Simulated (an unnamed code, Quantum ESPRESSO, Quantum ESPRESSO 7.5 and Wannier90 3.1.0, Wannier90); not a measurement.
# straight Ir chain, spacing 2.14 Å: Wannier functions and conductance

How many channels does the wire offer, and does a small Wannier basis get them right? The wire: straight Ir chain, spacing 2.14 Å.

Method: plane-wave DFT, PBEsol, GBRV ultrasoft pseudopotentials (cross-check by the unnamed code with PAW datasets), in Quantum ESPRESSO 7.5 and Wannier90 3.1.0.

## 1. The starting structure

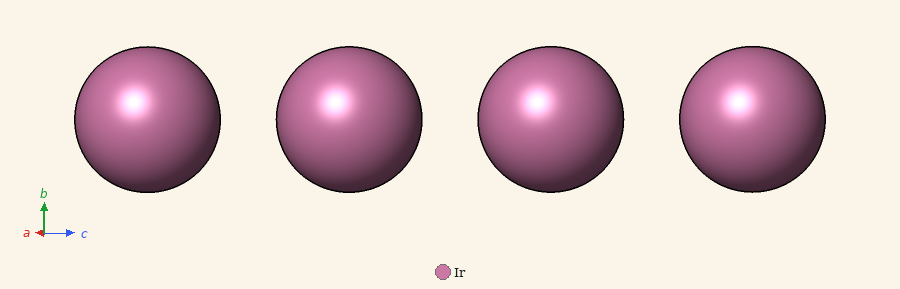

Start, viewed from the side, with the c axis across the page; iridium pink. 1×1×3 cells are drawn. Some periodic images of atoms are drawn too.

The cell holds 1 atom: 1 Ir. Cell: a = 8.000 Å, b = 8.000 Å, c = 2.139 Å, α = 90.0°, β = 90.0°, γ = 90.0°. Vacuum lies along a and b. The structure's axis is c.

## 2. Ground state

The input, scf.in:

```
&control
  prefix = 'scf'
  outdir = './out'
  pseudo_dir = './pseudo'
  calculation = 'scf'
  tprnfor = .true.
/
&system
  ibrav = 0
  nat = 1
  ntyp = 1
  ecutwfc = 34
  ecutrho = 170
  occupations = 'smearing'
  smearing = 'mv'
  degauss = 0.005
/
&electrons
  conv_thr = 1e-07
  mixing_beta = 0.4
  electron_maxstep = 120
  mixing_mode = 'local-TF'
/
ATOMIC_SPECIES
  Ir  192.2170  ir_pbesol_v1.2.uspp.F.UPF
CELL_PARAMETERS angstrom
  8.00000000000000 0.00000000000000 0.00000000000000
  0.00000000000000 8.00000000000000 0.00000000000000
  0.00000000000000 0.00000000000000 2.13900000000000
ATOMIC_POSITIONS crystal
  Ir  0.000000000000 0.000000000000 0.000000000000
K_POINTS automatic
  1 1 32 0 0 0
```

Command:

```sh
$ OMP_NUM_THREADS=1 mpirun -n 4 pw.x -nk 2 -in scf.in > scf.out
```

Output:

```text
Program PWSCF v.7.5 starts
[citation notice left out]

     Parallel version (MPI & OpenMP), running on       4 processor cores
     Number of MPI processes:                 4
     Threads/MPI process:                     1

     MPI processes distributed on     1 nodes
[...]
Current dimensions of program PWSCF are:
     Max number of different atomic species (ntypx) = 10
     Max number of k-points (npk) =  40000
     Max angular momentum in pseudopotentials (lmaxx) =  4
     Message from routine setup:
     using ibrav=0 with symmetry is DISCOURAGED, use correct ibrav instead

     K-points division:     npool     =       2
     R & G space division:  proc/nbgrp/npool/nimage =       2
     Subspace diagonalization in iterative solution of the eigenvalue problem:
     a serial algorithm will be used

     Parallelization info
     --------------------
     sticks:   dense  smooth     PW     G-vecs:    dense   smooth      PW
     Min        1546    1234    396                17342    12401    2248
     Max        1547    1235    397                17343    12402    2249
     Sum        3093    2469    793                34685    24803    4497

     Using Slab Decomposition

     bravais-lattice index     =            0
     lattice parameter (alat)  =      15.1178  a.u.
     unit-cell volume          =     923.8200 (a.u.)^3
     number of atoms/cell      =            1
     number of atomic types    =            1
     number of electrons       =        15.00
     number of Kohn-Sham states=           12
     kinetic-energy cutoff     =      34.0000  Ry
     charge density cutoff     =     170.0000  Ry
     scf convergence threshold =      1.0E-07
     mixing beta               =       0.4000
     number of iterations used =            8  local-TF  mixing
     Exchange-correlation= SLA  PW   PSX  PSC
                           (   1   4  10   8   0   0   0)

     celldm(1)=  15.117809  celldm(2)=   0.000000  celldm(3)=   0.000000
     celldm(4)=   0.000000  celldm(5)=   0.000000  celldm(6)=   0.000000

     crystal axes: (cart. coord. in units of alat)
               a(1) = (   1.000000   0.000000   0.000000 )
               a(2) = (   0.000000   1.000000   0.000000 )
               a(3) = (   0.000000   0.000000   0.267375 )

     reciprocal axes: (cart. coord. in units 2 pi/alat)
               b(1) = (  1.000000  0.000000  0.000000 )
               b(2) = (  0.000000  1.000000  0.000000 )
               b(3) = (  0.000000  0.000000  3.740065 )

     PseudoPot. # 1 for Ir read from file:
     ./pseudo/ir_pbesol_v1.2.uspp.F.UPF
     Pseudo is Ultrasoft + core correction, Zval = 15.0
     Generated by new atomic code, or converted to UPF format
     Using radial grid of  983 points,  7 beta functions with:
                l(1) =   0
                l(2) =   0
                l(3) =   1
                l(4) =   1
                l(5) =   1
                l(6) =   2
                l(7) =   2
     Q(r) pseudized with  8 coefficients,  rinner =    1.400   1.400   1.400
                                                       1.400   1.400

     atomic species   valence    mass     pseudopotential
     Ir               15.00   192.21700     Ir( 1.00)

     16 Sym. Ops., with inversion, found

   Cartesian axes

     site n.     atom                  positions (alat units)
         1        Ir     tau(   1) = (   0.0000000   0.0000000   0.0000000  )

     number of k points=    17  Marzari-Vanderbilt smearing, width (Ry)=  0.0050
                       cart. coord. in units 2pi/alat
        k(    1) = (   0.0000000   0.0000000   0.0000000), wk =   0.0625000
        k(    2) = (   0.0000000   0.0000000   0.1168770), wk =   0.1250000
        k(    3) = (   0.0000000   0.0000000   0.2337541), wk =   0.1250000
        k(    4) = (   0.0000000   0.0000000   0.3506311), wk =   0.1250000
        k(    5) = (   0.0000000   0.0000000   0.4675082), wk =   0.1250000
        k(    6) = (   0.0000000   0.0000000   0.5843852), wk =   0.1250000
        k(    7) = (   0.0000000   0.0000000   0.7012623), wk =   0.1250000
        k(    8) = (   0.0000000   0.0000000   0.8181393), wk =   0.1250000
        k(    9) = (   0.0000000   0.0000000   0.9350164), wk =   0.1250000
        k(   10) = (   0.0000000   0.0000000   1.0518934), wk =   0.1250000
[...]
k(   17) = (   0.0000000   0.0000000  -1.8700327), wk =   0.0625000

     Dense  grid:    34685 G-vectors     FFT dimensions: (  64,  64,  18)

     Smooth grid:    24803 G-vectors     FFT dimensions: (  60,  60,  15)

     Estimated max dynamical RAM per process >      47.24 MB

     Estimated total dynamical RAM >     180.51 MB

     Initial potential from superposition of free atoms

     starting charge      14.5000, renormalised to      15.0000

     negative rho (up, down):  3.730E-01 0.000E+00
     Starting wfcs are   12 randomized atomic wfcs

     total cpu time spent up to now is        0.8 secs

     per-process dynamical memory:    18.8 Mb

     Self-consistent Calculation

     iteration #  1     ecut=    34.00 Ry     beta= 0.40
     Davidson diagonalization with overlap
     ethr =  1.00E-02,  avg # of iterations =  5.2

     negative rho (up, down):  3.787E-01 0.000E+00

     total cpu time spent up to now is        1.2 secs

     total energy              =    -181.31168808 Ry
     estimated scf accuracy    <       2.31779678 Ry

     iteration #  2     ecut=    34.00 Ry     beta= 0.40
[...]
negative rho (up, down):  3.741E-01 0.000E+00

[...]
total energy              =    -181.29003389 Ry
     estimated scf accuracy    <       0.41674760 Ry

     iteration #  3     ecut=    34.00 Ry     beta= 0.40
[...]
negative rho (up, down):  3.715E-01 0.000E+00

[...]
total energy              =    -181.32064084 Ry
     estimated scf accuracy    <       0.04304187 Ry

     iteration #  4     ecut=    34.00 Ry     beta= 0.40
[...]
negative rho (up, down):  3.716E-01 0.000E+00

[...]
total energy              =    -181.32597592 Ry
     estimated scf accuracy    <       0.01032218 Ry

     iteration #  5     ecut=    34.00 Ry     beta= 0.40
[...]
negative rho (up, down):  3.590E-01 0.000E+00

[...]
total energy              =    -181.31912931 Ry
     estimated scf accuracy    <       0.01088274 Ry

     iteration #  6     ecut=    34.00 Ry     beta= 0.40
[...]
negative rho (up, down):  3.493E-01 0.000E+00

[...]
total energy              =    -181.31934030 Ry
     estimated scf accuracy    <       0.00186057 Ry

     iteration #  7     ecut=    34.00 Ry     beta= 0.40
[...]
negative rho (up, down):  3.285E-01 0.000E+00

[...]
total energy              =    -181.31809256 Ry
     estimated scf accuracy    <       0.00121270 Ry

     iteration #  8     ecut=    34.00 Ry     beta= 0.40
[...]
negative rho (up, down):  3.223E-01 0.000E+00

[...]
total energy              =    -181.31817401 Ry
     estimated scf accuracy    <       0.00007578 Ry

     iteration #  9     ecut=    34.00 Ry     beta= 0.40
[...]
negative rho (up, down):  3.212E-01 0.000E+00

[...]
total energy              =    -181.31816862 Ry
     estimated scf accuracy    <       0.00003475 Ry

     iteration # 10     ecut=    34.00 Ry     beta= 0.40
[...]
negative rho (up, down):  3.210E-01 0.000E+00

[...]
total energy              =    -181.31816861 Ry
     estimated scf accuracy    <       0.00000452 Ry

     iteration # 11     ecut=    34.00 Ry     beta= 0.40
[...]
negative rho (up, down):  3.210E-01 0.000E+00

[...]
total energy              =    -181.31816964 Ry
     estimated scf accuracy    <       0.00000010 Ry

     iteration # 12     ecut=    34.00 Ry     beta= 0.40
[...]
negative rho (up, down):  3.210E-01 0.000E+00

[...]
total energy              =    -181.31816965 Ry
     estimated scf accuracy    <       0.00000012 Ry

     iteration # 13     ecut=    34.00 Ry     beta= 0.40
[...]
negative rho (up, down):  3.210E-01 0.000E+00

[...]
End of self-consistent calculation

          k = 0.0000 0.0000 0.0000 (  3083 PWs)   bands (ev):

   -51.1394 -51.1394 -50.3626 -11.1180  -5.2199  -4.6684  -4.6659   0.2480
     0.2480   0.3710   0.3710   2.5803

          k = 0.0000 0.0000 0.1169 (  3095 PWs)   bands (ev):

   -51.1351 -51.1351 -50.4031 -11.0057  -5.1926  -4.6514  -4.6489  -0.2431
    -0.2431   0.7784   0.7784   2.6119

          k = 0.0000 0.0000 0.2338 (  3099 PWs)   bands (ev):

   -51.1224 -51.1224 -50.5220 -10.6715  -5.1107  -4.6006  -4.5981  -0.8762
    -0.8762   1.1784   1.1784   2.7066

          k = 0.0000 0.0000 0.3506 (  3095 PWs)   bands (ev):

   -51.1017 -51.1017 -50.7122 -10.1244  -4.9744  -4.5171  -4.5148  -1.5823
    -1.5823   1.5457   1.5457   2.8646

          k = 0.0000 0.0000 0.4675 (  3091 PWs)   bands (ev):

   -51.0737 -51.0737 -50.9639  -9.3788  -4.7838  -4.4027  -4.4005  -2.3364
    -2.3364   1.9076   1.9076   3.0857

          k = 0.0000 0.0000 0.5844 (  3107 PWs)   bands (ev):

   -51.2638 -51.0395 -51.0395  -8.4544  -4.5384  -4.2603  -4.2582  -3.1118
    -3.1118   2.2861   2.2861   3.3701

[...]
the Fermi energy is    -2.6089 ev

!    total energy              =    -181.31816965 Ry
     estimated scf accuracy    <          2.9E-09 Ry
     smearing contrib. (-TS)   =      -0.00023264 Ry
     internal energy E=F+TS    =    -181.31793700 Ry

     The total energy is F=E-TS. E is the sum of the following terms:
     one-electron contribution =    -237.98193299 Ry
     hartree contribution      =     118.62172227 Ry
     xc contribution           =     -50.00544660 Ry
     ewald contribution        =     -11.95227968 Ry

     convergence has been achieved in  13 iterations

     negative rho (up, down):  3.210E-01 0.000E+00

     Forces acting on atoms (cartesian axes, Ry/au):

     atom    1 type  1   force =     0.00000000    0.00000000    0.00000000

     Total force =     0.000000     Total SCF correction =     0.000000

[...]
=------------------------------------------------------------------------------=
   JOB DONE.
=------------------------------------------------------------------------------=
```

The job ended after 5.4 s (4 MPI ranks of Intel Xeon at 2.60GHz (Ice Lake), shared host; peak memory 0.37 GiB; 21 s of CPU time).

Read from the output:

* free energy: -2466.9594 eV
* Fermi energy: -2.609 eV

The program's own clock; routines nest. Time by routine:

```
  routine  wall time (s)  calls
    PWSCF            4.7      1
electrons           3.82      1
  c_bands           1.94     13
  cegterg           1.77    117
    h_psi           1.52    470
     fftw           1.52   8304
 vloc_psi           1.42    470
 init_run           0.72      1
 sum_band           0.72     13
  mix_rho           0.72     13
     ffts           0.62   1385
     newd           0.32     14
   hinit0           0.28      1
  potinit           0.27      1
```

The run needed 13 iterations to bring the estimated error under 1e-07 Ry.

## 3. Full uniform mesh without symmetry

Wannier90 needs the states on a whole uniform mesh, listed point by point, without symmetry.

The input, nscf.in:

```
&control
  prefix = 'nscf'
  outdir = './out'
  pseudo_dir = './pseudo'
  calculation = 'nscf'
/
&system
  ibrav = 0
  nat = 1
  ntyp = 1
  ecutwfc = 34
  ecutrho = 170
  occupations = 'smearing'
  smearing = 'mv'
  degauss = 0.005
  nosym = .true.
  noinv = .true.
  nbnd = 36
/
&electrons
  conv_thr = 1e-08
  mixing_beta = 0.4
  electron_maxstep = 120
  mixing_mode = 'local-TF'
  diago_full_acc = .true.
/
ATOMIC_SPECIES
  Ir  192.2170  ir_pbesol_v1.2.uspp.F.UPF
CELL_PARAMETERS angstrom
  8.00000000000000 0.00000000000000 0.00000000000000
  0.00000000000000 8.00000000000000 0.00000000000000
  0.00000000000000 0.00000000000000 2.13900000000000
ATOMIC_POSITIONS crystal
  Ir  0.000000000000 0.000000000000 0.000000000000
K_POINTS crystal
16
  0.0000000000 0.0000000000 0.0000000000 0.0625
  0.0000000000 0.0000000000 0.0625000000 0.0625
  0.0000000000 0.0000000000 0.1250000000 0.0625
  0.0000000000 0.0000000000 0.1875000000 0.0625
  0.0000000000 0.0000000000 0.2500000000 0.0625
  0.0000000000 0.0000000000 0.3125000000 0.0625
  0.0000000000 0.0000000000 0.3750000000 0.0625
  0.0000000000 0.0000000000 0.4375000000 0.0625
  0.0000000000 0.0000000000 0.5000000000 0.0625
  0.0000000000 0.0000000000 0.5625000000 0.0625
  0.0000000000 0.0000000000 0.6250000000 0.0625
  0.0000000000 0.0000000000 0.6875000000 0.0625
  0.0000000000 0.0000000000 0.7500000000 0.0625
  0.0000000000 0.0000000000 0.8125000000 0.0625
  0.0000000000 0.0000000000 0.8750000000 0.0625
  0.0000000000 0.0000000000 0.9375000000 0.0625
```

Command:

```sh
$ cp -r out/scf.save out/nscf.save
$ cp out/scf.xml out/nscf.xml
$ OMP_NUM_THREADS=1 mpirun -n 4 pw.x -nk 1 -in nscf.in > nscf.out
```

Output:

```text
[banner, memory and clock lines left out]
Program PWSCF v.7.5 starts
[citation notice left out]

[...]
bravais-lattice index     =            0
     lattice parameter (alat)  =      15.1178  a.u.
     unit-cell volume          =     923.8200 (a.u.)^3
     number of atoms/cell      =            1
     number of atomic types    =            1
     number of electrons       =        15.00
     number of Kohn-Sham states=           36
     kinetic-energy cutoff     =      34.0000  Ry
     charge density cutoff     =     170.0000  Ry
     Exchange-correlation= SLA  PW   PSX  PSC
                           (   1   4  10   8   0   0   0)

[...]
PseudoPot. # 1 for Ir read from file:
     ./pseudo/ir_pbesol_v1.2.uspp.F.UPF
     Pseudo is Ultrasoft + core correction, Zval = 15.0
     Generated by new atomic code, or converted to UPF format
     Using radial grid of  983 points,  7 beta functions with:
                l(1) =   0
                l(2) =   0
                l(3) =   1
                l(4) =   1
                l(5) =   1
                l(6) =   2
                l(7) =   2
     Q(r) pseudized with  8 coefficients,  rinner =    1.400   1.400   1.400
                                                       1.400   1.400

     atomic species   valence    mass     pseudopotential
     Ir               15.00   192.21700     Ir( 1.00)

     No symmetry found

[...]
number of k points=    16  Marzari-Vanderbilt smearing, width (Ry)=  0.0050
[...]
Dense  grid:    34685 G-vectors     FFT dimensions: (  64,  64,  18)

     Smooth grid:    24803 G-vectors     FFT dimensions: (  60,  60,  15)

     The potential is recalculated from file :
     ./out/nscf.save/charge-density

     negative rho (up, down):  3.210E-01 0.000E+00
     Starting wfcs are   12 randomized atomic wfcs +   24 random wfcs

     Band Structure Calculation
     Davidson diagonalization with overlap

     ethr =  6.67E-11,  avg # of iterations = 35.7

     End of band structure calculation

          k = 0.0000 0.0000 0.0000 (  3083 PWs)   bands (ev):

   -51.1383 -51.1383 -50.3616 -11.1171  -5.2194  -4.6677  -4.6652   0.2484
     0.2484   0.3719   0.3719   2.5811   3.8720   5.3439   5.3439   5.7662
     5.9485   8.5947   8.5947   9.2503  10.0841  10.3918  11.3144  11.3144
    12.7567  12.8010  12.8682  12.8934  12.8934  13.3925  18.1998  18.1998
    18.9070  18.9070  19.5808  20.1739

          k = 0.0000 0.0000 0.2338 (  3099 PWs)   bands (ev):

   -51.1214 -51.1214 -50.5209 -10.6707  -5.1102  -4.5999  -4.5975  -0.8755
    -0.8755   1.1789   1.1789   2.7074   3.9951   5.5152   5.5152   5.8827
     6.0751   8.8247   8.8247   9.2443  10.2056  10.4947  11.4816  11.4816
    12.8851  12.9003  12.9909  13.0333  13.0333  13.5131  18.4355  18.4355
    19.1589  19.1589  19.7069  20.2647

[...]
the Fermi energy is    -2.5719 ev
     (compare with:    -2.6089 eV, computed in scf)

[...]
```

Run time: 6.1 s. Hardware: 4 MPI ranks; peak memory 0.22 GiB.

Read from the output:

- Fermi energy: -2.572 eV

The program's own clock; routines nest. Time by routine:

```
    routine  wall time (s)  calls
      PWSCF           5.43      1
  electrons           4.65      1
    c_bands           4.65      1
    cegterg           4.46     36
      h_psi           2.69    623
   vloc_psi           2.56    623
       fftw           2.34  25234
    cdiaghg           0.83    587
   init_run           0.56      1
    potinit           0.26      1
     hinit0           0.25      1
       ffts           0.25      1
interpolate           0.25      1
        fft           0.21     13
```

## 4. Neighbour list from wannier90 -pp, with dis_win_max − E_F = 9.0

A first try, with customary settings: the .win file sets projections and windows, and states in the frozen window are kept exactly.

The input, wan_try.win:

```
num_wann = 9
num_bands = 36
num_iter = 200
num_print_cycles = 20
conv_tol = 1e-8
conv_window = 5
guiding_centres = true
dis_num_iter = 1500
dis_conv_tol = 1e-8
dis_win_min = -13.6089
dis_win_max = 6.3911
dis_froz_max = -1.1089
search_shells = 120
fermi_energy = -2.6089

transport = true
transport_mode = bulk
one_dim_axis = z
dist_cutoff = 17.01
dist_cutoff_mode = one_dim
tran_win_min = -4.0
tran_win_max = 2.0
tran_energy_step = 0.02

bands_plot = true
bands_num_points = 96
begin kpoint_path
G 0.0 0.0 0.0 Z 0.0 0.0 0.5
end kpoint_path

begin projections
Ir:s;p;d
end projections

begin unit_cell_cart
ang
  8.0000000000 0.0000000000 0.0000000000
  0.0000000000 8.0000000000 0.0000000000
  0.0000000000 0.0000000000 2.1390000000
end unit_cell_cart

begin atoms_frac
  Ir 0.0000000000 0.0000000000 0.0000000000
end atoms_frac

mp_grid = 1 1 16
begin kpoints
  0.0 0.0 0.0000000000
  0.0 0.0 0.0625000000
  0.0 0.0 0.1250000000
  0.0 0.0 0.1875000000
  0.0 0.0 0.2500000000
  0.0 0.0 0.3125000000
  0.0 0.0 0.3750000000
  0.0 0.0 0.4375000000
  0.0 0.0 0.5000000000
  0.0 0.0 0.5625000000
  0.0 0.0 0.6250000000
  0.0 0.0 0.6875000000
  0.0 0.0 0.7500000000
  0.0 0.0 0.8125000000
  0.0 0.0 0.8750000000
  0.0 0.0 0.9375000000
end kpoints
```

Command:

```sh
$ OMP_NUM_THREADS=1 wannier90.x -pp wan_try > wan_try.pp.log
```

## 5. Overlaps and projections

The follow-up step for that run.

The input, wan_try.p2w.in:

```
&inputpp
  prefix = 'nscf'
  outdir = './out'
  seedname = 'wan_try'
  write_mmn = .true.
  write_amn = .true.
  write_unk = .false.
/
```

Command:

```sh
$ OMP_NUM_THREADS=1 mpirun -n 4 pw2wannier90.x -in wan_try.p2w.in > wan_try.p2w.out
```

Wall time 3 s (4 MPI ranks); peak memory 0.21 GiB; 11 s of CPU time.

(Part 1 of 6 ends here.)

[Logs are printed without paths, hosts, clocks, repeated set-up lines and the standing remarks that a program may print on its own settings, such as how far it seeks lower states.]

[Hosts, paths, dates, database ids (printed as entryN), source tags and the programs' standing remarks are cut or masked in the printed files.]

[Maps of the electrostatic potential energy from the unnamed code leave out the sawtooth potential of an applied field or a dipole correction, so their vacuum need not be flat; planar profiles and work functions include it.]
